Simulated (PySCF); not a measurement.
**CH6FO3Si2: EPR calculation**

- system: CH6FO3Si2, multiplicity 2
- method: UKS B3LYP, IGLO-III on C F O Si, pcH-1 on H, non-relativistic, mean-field spin-orbit, GIAO (PySCF 2.14.0)

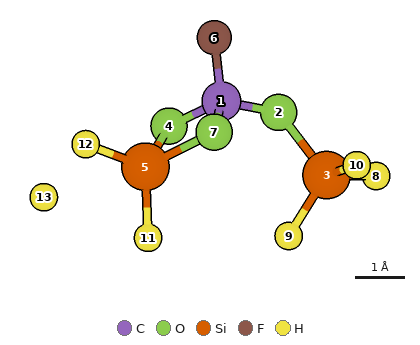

*The structure (ball-and-stick view, seen on its broad side; atoms are numbered from 1 in the order of the input). Sticks are drawn by distance; a stretched bond gets none, so the picture shows separate pieces.*

Bond lengths as drawn: C–F 1.34 Å, C–O 1.34 to 1.41 Å, H–Si 1.48 to 1.49 Å and O–Si 1.69 to 1.70 Å.

The input:
```
{"job": {"kind": "epr"}, "charge": 0, "multiplicity": 2}
C     -0.537528     0.887568    -0.392646
O      0.582029     1.518450    -0.008167
Si     1.525483     1.026477     1.308947
O     -0.337450    -0.045758    -1.425739
Si    -1.048093    -1.240155    -0.459287
F     -1.424136     1.807255    -0.790450
O     -1.092851     0.078147     0.620901
H      2.775754     1.815268     1.169144
H      1.818387    -0.433067     1.206007
H      0.852996     1.331397     2.599673
H     -0.148551    -2.343938    -0.044905
H     -2.378834    -1.732994    -0.885897
H     -0.577161    -2.686038    -2.890022
```

The first line tells a small driver script what to run in PySCF; the rest is the geometry in Å.

Hardware: 1 CPU thread, shared host.

Command:
```bash
OMP_NUM_THREADS=1 python <driver script> task.json out
```

The program's output:
```
UKS, coarse grid
  cycle   1  E = -946.12407739  |g| = 9.66e-01
  cycle   2  E = -945.62674439  |g| = 1.55e+00
  cycle   3  E = -946.42872980  |g| = 8.25e-02
  cycle   4  E = -946.42971120  |g| = 7.15e-02
  cycle   5  E = -946.43129874  |g| = 1.04e-02
  cycle   6  E = -946.43132476  |g| = 3.31e-03
  cycle   7  E = -946.43132843  |g| = 1.47e-03
  cycle   8  E = -946.43132939  |g| = 4.42e-04
UKS, final grid
  cycle   1  E = -946.43132995  |g| = 7.34e-04
  cycle   2  E = -946.43132953  |g| = 1.34e-03
  cycle   3  E = -946.43133012  |g| = 9.73e-05
  cycle   4  E = -946.43133013  |g| = 9.39e-06
E = -946.43133013 Eh   <S^2> = 0.7502 (exact 0.7500)
g shifts (ppm)      1          2          3
  rmc           -59        -59        -59
  gc             19         18         18
  oz_so         -74        176        180
  total        -113        136        139
hyperfine (MHz)  atom isotope    a_iso     a_fc   dipolar eigenvalues
    0   13C       0.81       0.81     -0.52     -0.36      0.87
    1   17O      -0.12      -0.12     -0.42      0.15      0.27
    2  29Si      -0.06      -0.06     -0.15      0.08      0.08
    3   17O      -6.65      -6.65     -1.55      0.71      0.85
    4  29Si     -15.67     -15.67     -1.17      0.54      0.63
    5   19F       0.18       0.18     -1.49     -0.71      2.20
    6   17O      -1.16      -1.16     -1.07      0.47      0.60
    7    1H       0.00       0.00     -0.25     -0.24      0.49
    8    1H       0.12       0.12     -0.56     -0.54      1.10
    9    1H       0.09       0.09     -0.25     -0.25      0.50
   10    1H       8.08       8.08     -3.42     -2.28      5.70
   11    1H       9.27       9.27     -3.55     -2.37      5.91
   12    1H    1447.17    1447.17     -0.73     -0.52      1.24
```

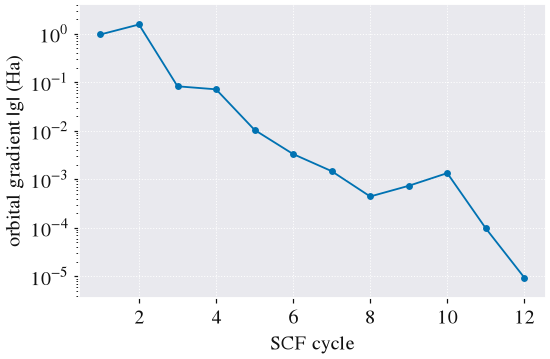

*Convergence of the self-consistent field: orbital gradient |g| against the SCF cycle.*

All cycles printed in the log are drawn one after another.

Summary:

```csv
quantity,value
outcome,converged
total energy,−946.431330 hartree
⟨S²⟩,0.750
isotropic g,2.0024
wall time,2 min
peak memory,1.3 GiB
```

Hardware used: one thread of Arm Neoverse V1. The machine was shared with other jobs.
